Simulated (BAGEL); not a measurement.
# HF/3-21G (density fitting with qzvpp-jkfit) run of CH5FSi (SMILES C[SiH2]F)

Aim: the vertical electron affinity of CH5FSi at HF/3-21G (density fitting with qzvpp-jkfit), from 2 runs. 

The results are computed with BAGEL 1.2.2.

### Step 1. The system as given

CH5FSi has 8 atoms, charge 0, and is taken as a singlet. As SMILES, `C[SiH2]F`. Geometry: relaxed at PBE0-D4/def2-TZVP.

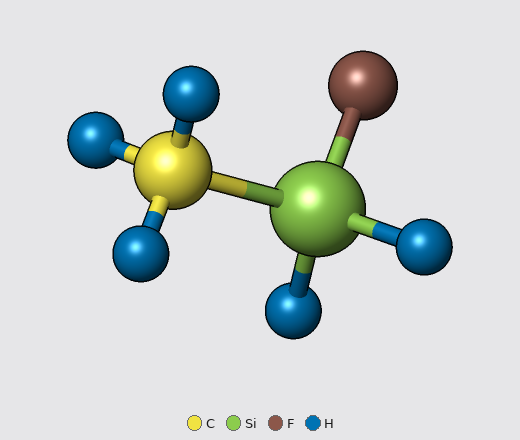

The structure, seen from a chosen angle (carbon yellow, silicon green, fluorine brown, hydrogen blue).

### Step 2. A single-point energy at HF/3-21G (density fitting with qzvpp-jkfit)

Contents of input.json:

```json
{ "bagel": [

{
  "title": "molecule",
  "basis": "3-21g",
  "df_basis": "qzvpp-jkfit",
  "angstrom": true,
  "geometry": [
    { "atom": "C", "xyz": [   -0.521400,    0.700300,   -0.437000 ] },
    { "atom": "Si", "xyz": [    0.448400,   -0.642000,    0.395200 ] },
    { "atom": "F", "xyz": [    1.946500,   -0.649600,   -0.178800 ] },
    { "atom": "H", "xyz": [   -0.562400,    0.542500,   -1.517100 ] },
    { "atom": "H", "xyz": [   -1.546700,    0.713200,   -0.056500 ] },
    { "atom": "H", "xyz": [   -0.077200,    1.680300,   -0.248400 ] },
    { "atom": "H", "xyz": [    0.538700,   -0.420800,    1.860700 ] },
    { "atom": "H", "xyz": [   -0.133700,   -1.981200,    0.126000 ] }
  ]
},
{
  "title": "hf"
},
{
  "title": "print",
  "file": "orbitals.molden",
  "orbitals": true
}

]}
```

Command:

```sh
$ BAGEL_NUM_THREADS=1 BAGEL input.json > input.out
```

The log of the run:

```text
* using 1 threads per process

  ===============================================================
  ===============================================================

  *** Geometry ***

  { "atom" : "C", "xyz" : [     -0.985303,      1.323375,     -0.825810 ] },
  { "atom" : "Si", "xyz" : [      0.847353,     -1.213204,      0.746820 ] },
  { "atom" : "F", "xyz" : [      3.678352,     -1.227566,     -0.337883 ] },
  { "atom" : "H", "xyz" : [     -1.062782,      1.025176,     -2.866904 ] },
  { "atom" : "H", "xyz" : [     -2.922839,      1.347753,     -0.106770 ] },
  { "atom" : "H", "xyz" : [     -0.145887,      3.175307,     -0.469408 ] },
  { "atom" : "H", "xyz" : [      1.017995,     -0.795197,      3.516213 ] },
  { "atom" : "H", "xyz" : [     -0.252656,     -3.743925,      0.238105 ] },

  Number of auxiliary basis functions:      370

  Since a DF basis is specified, we compute 2- and 3-index integrals:
    o Being stored without compression. Storage requirement is 0.005 GB

  Number of basis functions:       41
  Number of electrons      :       34

    * METHOD: MOLECULE                             0.08

  *** RHF ***

  === Nuclear Repulsion ===
   115.9591154190

      * DIIS with orbital gradients will be used.

  === RHF iteration (3-21g) ===
      0       -426.81704391          0.02676558           0.02
      1       -426.89647602          0.01390489           0.02
      2       -426.91966987          0.00148289           0.02
      3       -426.92013049          0.00041554           0.01
      4       -426.92015915          0.00006914           0.01
      5       -426.92016075          0.00001370           0.02
      6       -426.92016083          0.00000293           0.02
      7       -426.92016083          0.00000037           0.02
      8       -426.92016083          0.00000013           0.01
      9       -426.92016083          0.00000004           0.01
     10       -426.92016083          0.00000001           0.01
    * SCF iteration converged.

    * Permanent dipole moment:
           (    0.796992,    -0.224176,    -0.107534) a.u.

    * METHOD: HF                                   0.24

    * METHOD: PRINT                                0.00

  ===============================================================
```

Run time: 0.48 s. Hardware: 1 thread of Arm Neoverse V2, shared host.

### Step 3. The doublet anion at the same level

Contents of input.json:

```json
{ "bagel" : [

{
  "title" : "molecule",
  "basis" : "3-21g",
  "df_basis" : "qzvpp-jkfit",
  "angstrom" : true,
  "geometry" : [
    { "atom" : "C", "xyz" : [   -0.521400,    0.700300,   -0.437000 ] },
    { "atom" : "Si", "xyz" : [    0.448400,   -0.642000,    0.395200 ] },
    { "atom" : "F", "xyz" : [    1.946500,   -0.649600,   -0.178800 ] },
    { "atom" : "H", "xyz" : [   -0.562400,    0.542500,   -1.517100 ] },
    { "atom" : "H", "xyz" : [   -1.546700,    0.713200,   -0.056500 ] },
    { "atom" : "H", "xyz" : [   -0.077200,    1.680300,   -0.248400 ] },
    { "atom" : "H", "xyz" : [    0.538700,   -0.420800,    1.860700 ] },
    { "atom" : "H", "xyz" : [   -0.133700,   -1.981200,    0.126000 ] }
  ]
},
{
  "title" : "uhf",
  "charge" : -1,
  "nopen" : 1
},
{
  "title" : "print",
  "file" : "orbitals.molden",
  "orbitals" : true
}

]}
```

Command:

```sh
$ BAGEL_NUM_THREADS=1 BAGEL input.json > input.out
```

The log of the run:

```text
* using 1 threads per process

  ===============================================================
  ===============================================================

  *** Geometry ***

  { "atom" : "C", "xyz" : [     -0.985303,      1.323375,     -0.825810 ] },
  { "atom" : "Si", "xyz" : [      0.847353,     -1.213204,      0.746820 ] },
  { "atom" : "F", "xyz" : [      3.678352,     -1.227566,     -0.337883 ] },
  { "atom" : "H", "xyz" : [     -1.062782,      1.025176,     -2.866904 ] },
  { "atom" : "H", "xyz" : [     -2.922839,      1.347753,     -0.106770 ] },
  { "atom" : "H", "xyz" : [     -0.145887,      3.175307,     -0.469408 ] },
  { "atom" : "H", "xyz" : [      1.017995,     -0.795197,      3.516213 ] },
  { "atom" : "H", "xyz" : [     -0.252656,     -3.743925,      0.238105 ] },

  Number of auxiliary basis functions:      370

  Since a DF basis is specified, we compute 2- and 3-index integrals:
    o Being stored without compression. Storage requirement is 0.005 GB

  Number of basis functions:       41
  Number of electrons      :       34

    * METHOD: MOLECULE                             0.08

  *** Open-shell HF ***

  === Nuclear Repulsion ===
   115.9591154190

      * DIIS with orbital gradients will be used.

  === UHF iteration (3-21g) ===
      0       -426.62529411          0.05648054           0.03
      1       -426.72043097          0.03094373           0.03
      2       -426.74396144          0.01742700           0.03
      3       -426.75442586          0.00106357           0.03
      4       -426.75491015          0.00048102           0.03
      5       -426.75516498          0.00031973           0.03
      6       -426.75539688          0.00011045           0.03
      7       -426.75543410          0.00006811           0.03
      8       -426.75545407          0.00004079           0.03
      9       -426.75546097          0.00002672           0.03
     10       -426.75546455          0.00001313           0.03
     11       -426.75546526          0.00000578           0.03
     12       -426.75546532          0.00000216           0.03
     13       -426.75546535          0.00000092           0.03
     14       -426.75546536          0.00000033           0.03
     15       -426.75546536          0.00000014           0.03
     16       -426.75546536          0.00000007           0.03
     17       -426.75546536          0.00000003           0.03
     18       -426.75546536          0.00000002           0.03
     19       -426.75546536          0.00000001           0.03
     20       -426.75546536          0.00000001           0.03
    * SCF iteration converged.

    * S^2 (UHF) is 0.7568

    * Permanent dipole moment:
           (    0.275132,    -0.859908,     0.667256) a.u.

    * METHOD: UHF                                  0.72

    * METHOD: PRINT                                0.00

  ===============================================================
```

Wall time 0.97 s (1 thread of Arm Neoverse V2, shared host).

### Step 4. What came out

Level: HF/3-21G (density fitting with qzvpp-jkfit).

| quantity | value |
| --- | --- |
| singlet CH5FSi: total energy | -426.92016 Eh |
| singlet CH5FSi: dipole moment | 2.12 D |
| singlet CH5FSi: HOMO energy | -12.59 eV |
| singlet CH5FSi: LUMO energy | 4.82 eV |
| singlet CH5FSi: HOMO–LUMO gap | 17.41 eV |
| doublet anion: total energy | -426.75547 Eh |
| doublet anion: ⟨S²⟩ | 0.757 |
| vertical electron affinity (to the doublet anion) | -4.482 eV |

**Reading.** The anion lies 4.48 eV (432 kJ/mol) above the neutral: the electron isn't bound at this level, and such a value depends on the basis. Without diffuse functions anions come out too high. Hartree–Fock misses the correlation that binds many anions.
